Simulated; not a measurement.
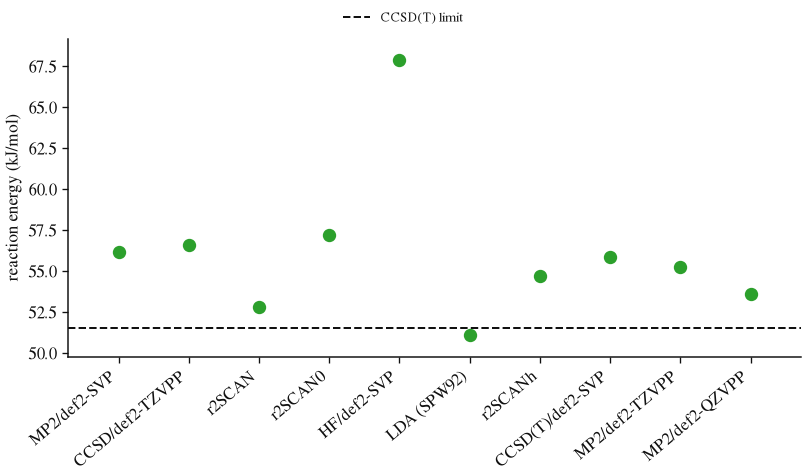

Electronic reaction energy of CH₃AlCl₂O (C[O][Al]([Cl])[Cl]) + CH₅NSSn (C[S][Sn][NH2]) [singlet] → CH₃AlCl₂S (C[S][Al]([Cl])[Cl]) + CH₅NOSn (C[O][Sn][NH2]) [singlet] (SMILES in brackets) at several levels (functionals in def2-TZVPP unless a basis is named), isolated molecules at PBE0-D4 triple-zeta geometries, minima by their frequencies, no zero-point or thermal terms. The line is frozen-core CCSD(T) at the basis limit (MP2 extrapolated from triple and quadruple zeta, plus CCSD(T) less MP2 in a smaller set). The distance of MP2/def2-SVP, CCSD/def2-TZVPP, HF/def2-SVP, CCSD(T)/def2-SVP, MP2/def2-TZVPP and MP2/def2-QZVPP to the limit includes basis error. Core potentials past Kr.

Question: What range do the values span, the line included?

Answer: From 51.1 kJ/mol (LDA (SPW92)) to 67.9 kJ/mol (HF/def2-SVP).

Question: What do zero-point energy and temperature add?

Answer: Zero-point change −2.0 kJ/mol; at 298.15 K and 1 bar the CCSD(T) limit plus thermal terms gives an enthalpy of reaction of 49.9 and a free energy of 46.3 kJ/mol (harmonic PBE0-D4 modes, ideal gas).

Known limits of this run: outer-core shells are correlated without core-valence functions, which makes the correlated values less sure; spin-orbit coupling is left out, and with Sn it can shift these values; one conformer of each flexible molecule.
